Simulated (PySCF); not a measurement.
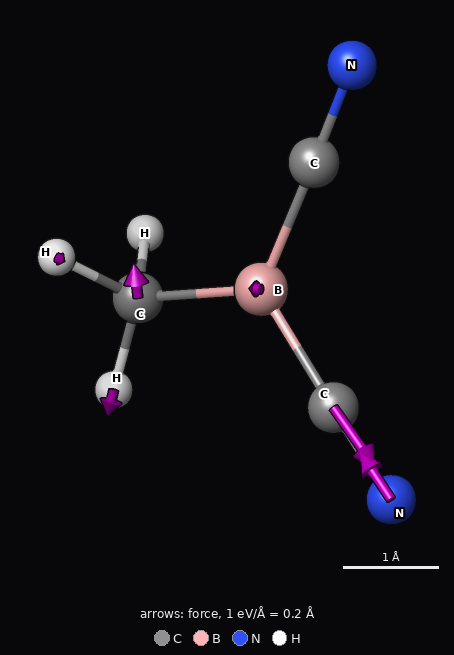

Starting geometry of C3H3BN2 with the computed forces as purple arrows. Style: ball-and-stick. Shown at a tilt.

The start comes from GFN2-xTB. Its atoms were then displaced at random by about 0.01 Å.

All numbers below come from PBE0-D3(BJ)/def2-SVP geometry optimisation, gas phase (PySCF). 

What follows when this structure is relaxed?

It isn't relaxed: the largest force vector, on a C atom, is 4.12 eV/Å. The final displacements follow the starting forces only in part (cosine between the two patterns 0.50). After 6 geometry steps the energy has fallen by 10.8 kJ/mol. The atom that moves furthest after the best rigid fit is a C atom (0.040 Å). Largest moves by element: C 0.040 Å, H 0.032 Å, N 0.028 Å, B 0.011 Å. Near-neighbour distances that change, for instance: C–H 1.056 → 1.096 Å, B–C 1.507 → 1.540 Å, C–N 1.189 → 1.161 Å, C–H 1.124 → 1.106 Å. The run took 21 s on 1 thread of Arm Neoverse V1 (shared host).
